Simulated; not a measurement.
# Pair distribution of 48SiO₂–36B₂O₃–8MgO–8CaO (mol %) glass

A 48SiO₂–36B₂O₃–8MgO–8CaO (mol %) glass at 2.25 g/cm³. The cell comes from a melt at 3000 K, run with Guillot and Sator's pair potential (2007) with the boron terms of Wang and co-workers (2018) and cooled to 300 K at 50 K/ps. After that cell and atoms were relaxed with RPBE, which took the density from 2.41 to 2.25 g/cm³. g(r) compares the number of pairs at each distance with that of a uniform spread of atoms, here smoothed by 0.07 Å. Other pairs aren't drawn.

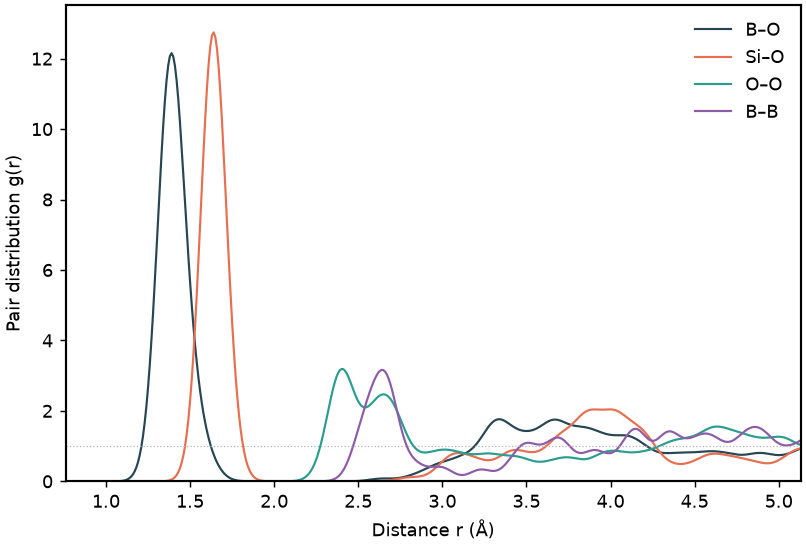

The B–O bonds average 1.42 Å, with a spread of 0.07 Å, and no B–O pair lies between 1.64 and 2.63 Å, so neighbours can be counted without a choice of cutoff: 3.22 for each B atom on average. The Si–O bonds average 1.65 Å, with a spread of 0.03 Å, and no Si–O pair lies between 1.75 and 2.79 Å, so neighbours can be counted without a choice of cutoff: every Si atom has four. Beyond 5.1 Å, half the width of the box, the cell's own copies would show.

Unless a measurement is named, the values are calculated.

Cost of the run (cell relaxation, RPBE, Ca2Mg2Si12B18O55, 89 atoms, k-mesh 1×1×1, cutoff 420 eV): 13 min of wall time on 4 threads of Arm Neoverse N1, shared host.
